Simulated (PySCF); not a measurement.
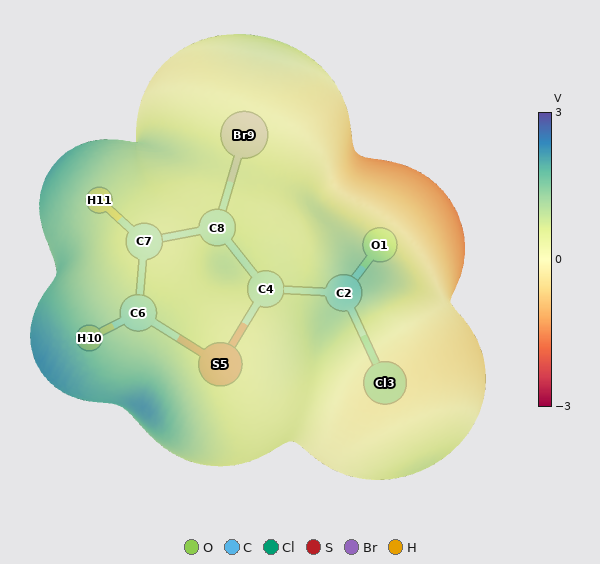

The picture shows: C5H2BrClOS (SMILES O=C(Cl)c1sccc1Br). The electrostatic potential painted on the density surface at 0.004 e/bohr³, seen at a tilt; the colour scale runs from red (negative) to blue (positive).

Geometry: GFN2-xTB.

All numbers below come from CAM-B3LYP/def2-SVPD, SCF density, gas phase (PySCF 2.14.0).

The calculation's input:

```
{"job": {"kind": "uv", "xc": "CAM-B3LYP", "basis": "def2-SVPD", "nstates": 8, "ntriplets": 3}, "charge": 0, "multiplicity": 1}
O      2.829020     0.634736     0.247913
C      2.084759    -0.258730    -0.001922
Cl     2.720856    -1.876466    -0.391711
C      0.648074    -0.229561    -0.040245
S     -0.303757    -1.624041    -0.426178
C     -1.748759    -0.729624    -0.245106
C     -1.534408     0.572161     0.094669
C     -0.163024     0.863282     0.212707
Br     0.475017     2.563682     0.667186
H     -2.693775    -1.212691    -0.398483
H     -2.308578     1.299921     0.255206
```

Run with:

```sh
OMP_NUM_THREADS=1 python probes_run.py task.json out
```

Question: Where is the surface potential most negative and most positive?

Answer: The most negative region (about −1.5 V) lies over O1, the most positive (about +2.2 V) over S5 and H10. Cl3 shows a σ-hole: about +0.8 V at the tip opposite its bond, against about −0.1 V on its flanks. Br9 shows a σ-hole: about +1.7 V at the tip opposite its bond, against about −0.5 V on its flanks. O1 is a likely acceptor of a hydrogen bond.

Run time: the TDDFT CAM-B3LYP/def2-SVPD run behind this (11 atoms in its input) took 2.9 min of wall time on one thread (processor not recorded).
